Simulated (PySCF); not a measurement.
## Electronic structure of C5H11FSi (SMILES C[SiH](C)/C=C/CF) in real space

```xyz
18

C    -1.7553    1.2510    1.2998
Si   -1.0467   -0.2711    0.4022
C    -2.1581   -0.7307   -1.0737
C     0.6811    0.1405   -0.2330
C     1.7845   -0.5021    0.1188
C     3.1651   -0.1958   -0.3717
F     3.1878    0.8555   -1.2535
H    -1.8181    2.1102    0.6375
H    -2.7546    1.0558    1.6778
H    -1.1341    1.5340    2.1444
H    -0.9539   -1.4084    1.3351
H    -2.2337    0.0868   -1.7855
H    -3.1648   -0.9750   -0.7475
H    -1.7682   -1.5931   -1.6063
H     0.7837    0.9593   -0.9356
H     1.7580   -1.3290    0.8156
H     3.5933   -1.0588   -0.8981
H     3.8251    0.0773    0.4620
```

Geometry: GFN2-xTB.

These are results of PBE0/pcSseg-1, SCF density, gas phase, non-relativistic (PySCF), not measurements.

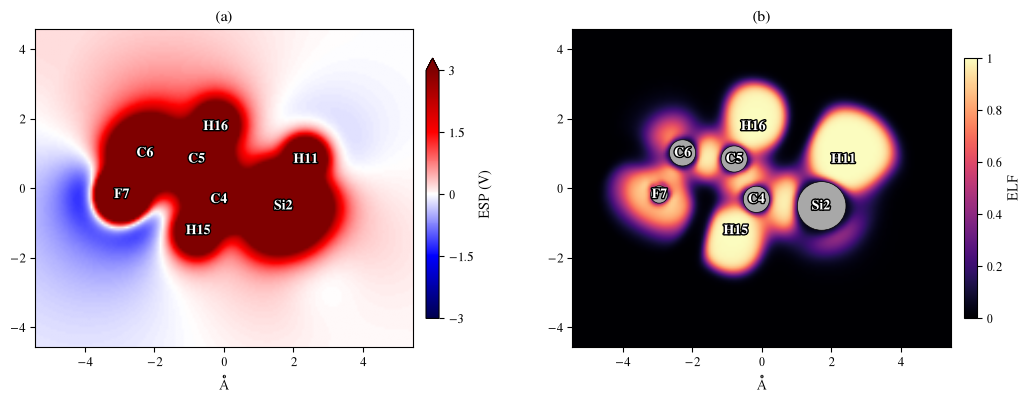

Figure 1. (a) electrostatic potential; (b) electron localisation function on the plane of atoms C5, C4 and H15. Grey discs cover the atomic cores in the ELF map.

> What does the map show?

- The plane passes through Si, C, F and H nuclei.
- C–C (1.32 Å): the ELF peaks at about 0.90 between the atoms; a short, multiple covalent bond.
- C–F (1.37 Å): the ELF peaks at about 0.85 between the atoms; a shared but strongly polarised pair.
- C–Si (1.89 Å): the ELF peaks at about 0.95 between the atoms (a covalent bond).
- C–H (1.08 Å): the ELF climbs to about 1 towards the hydrogen, as it does in any bond to H: an ordinary covalent bond to hydrogen.
- C–C (1.50 Å): the ELF peaks at about 0.95 between the atoms (localised, covalent bonding).
- The ELF also peaks beside F7, away from the bonds: lone-pair regions.
- In this plane, outside the dense part of the molecule, the potential is most negative (−1.2 V) near F7.

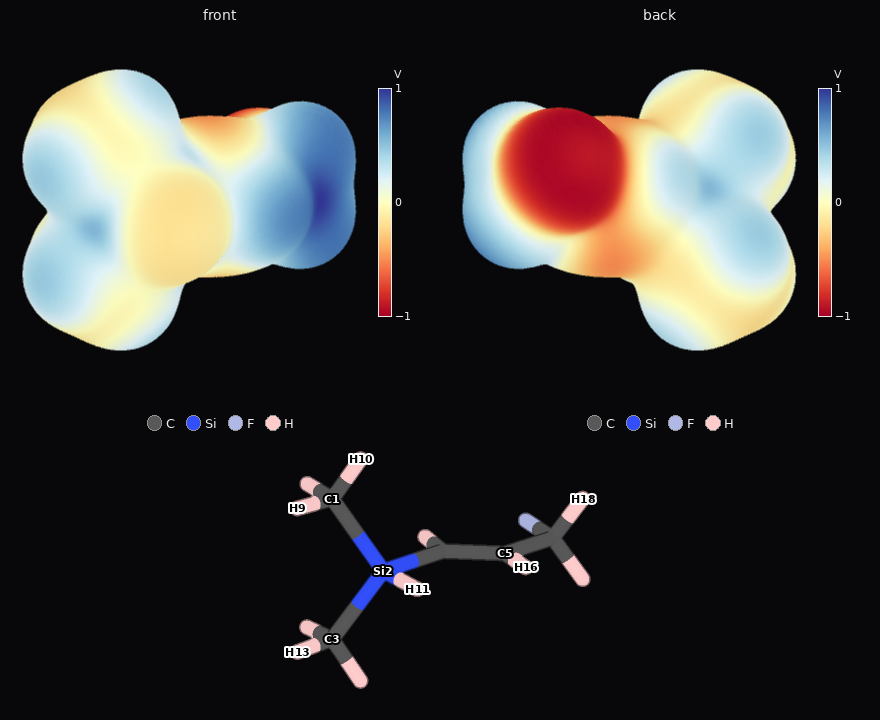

Figure 2. The molecular electrostatic potential painted on the density surface at 0.001 e/bohr³, seen from the front and from behind; the colour scale runs from red (negative) to blue (positive). The bare structure is drawn below in the same view.

> Where is the surface potential most negative and most positive?

The most negative region (about −1.0 V) lies over F7, the most positive (about +0.9 V) over C6 and H16.

Time and hardware: the PBE0/pcSseg-1 NMR shielding run behind this (18 atoms in its input) needed 62 s of wall time on one thread of Arm Neoverse N1, with a peak memory of 0.87 GiB. The host was shared with other jobs.
